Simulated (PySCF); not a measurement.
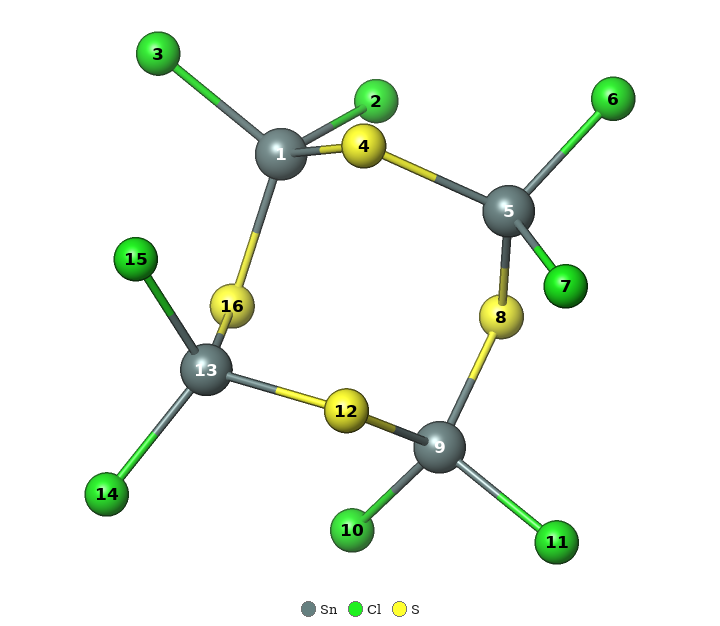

Atoms carry their numbers in the input. The geometry was computed by an optimisation with PBE0-D3(BJ)/def2-SVP. No frequency run is at hand to confirm it as a minimum.

Which atoms are bonded, and how long are the bonds?

| bond | length (Å) |
| --- | --- |
| Sn1–Cl2 | 2.329 |
| Sn1–Cl3 | 2.321 |
| Sn1–S4 | 2.403 |
| Sn1–S16 | 2.411 |
| S4–Sn5 | 2.401 |
| Sn5–Cl6 | 2.317 |
| Sn5–Cl7 | 2.332 |
| Sn5–S8 | 2.404 |
| S8–Sn9 | 2.406 |
| Sn9–Cl10 | 2.331 |
| Sn9–Cl11 | 2.317 |
| Sn9–S12 | 2.406 |
| S12–Sn13 | 2.405 |
| Sn13–Cl14 | 2.320 |
| Sn13–Cl15 | 2.327 |
| Sn13–S16 | 2.410 |

Cost: the PBE0-D3(BJ)/def2-SVP geometry optimisation behind this (16 atoms in its input) took 21 min (wall time) on 2 threads of AMD EPYC 7R43, with a peak memory of 5 GiB. The host was shared, so the time is rough.
